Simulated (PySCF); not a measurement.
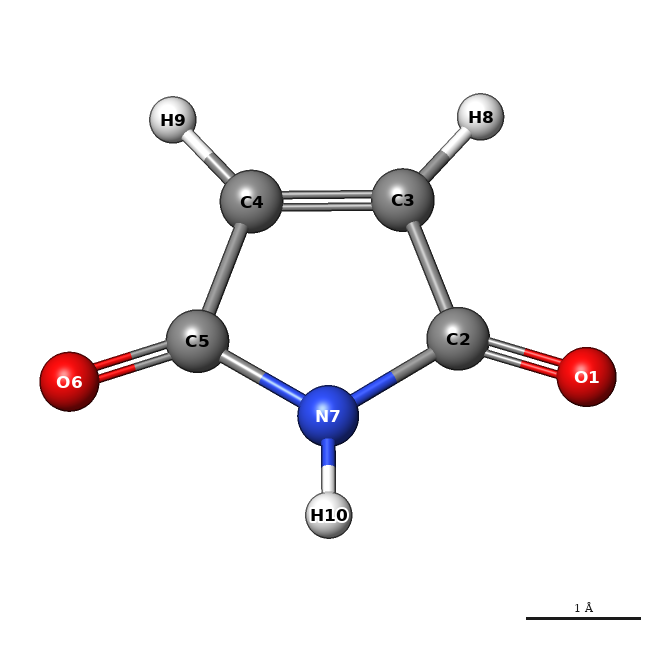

Atoms carry their numbers in the input. The computed structure is the end point of a PBE0-D3(BJ)/def2-SVP optimisation. No frequency run is at hand to confirm it as a minimum.

Which atoms are bonded, and how long are the bonds?

```csv
bond,length (Å),order
O1–C2,1.202,double
C2–C3,1.501,single
C2–N7,1.389,single
C3–C4,1.337,double
C3–H8,1.089,single
C4–C5,1.501,single
C4–H9,1.089,single
C5–O6,1.202,double
C5–N7,1.389,single
N7–H10,1.012,single
```

The PBE0-D3(BJ)/def2-SVP geometry optimisation behind this (10 atoms in its input) took 29 s on one thread (processor not recorded).
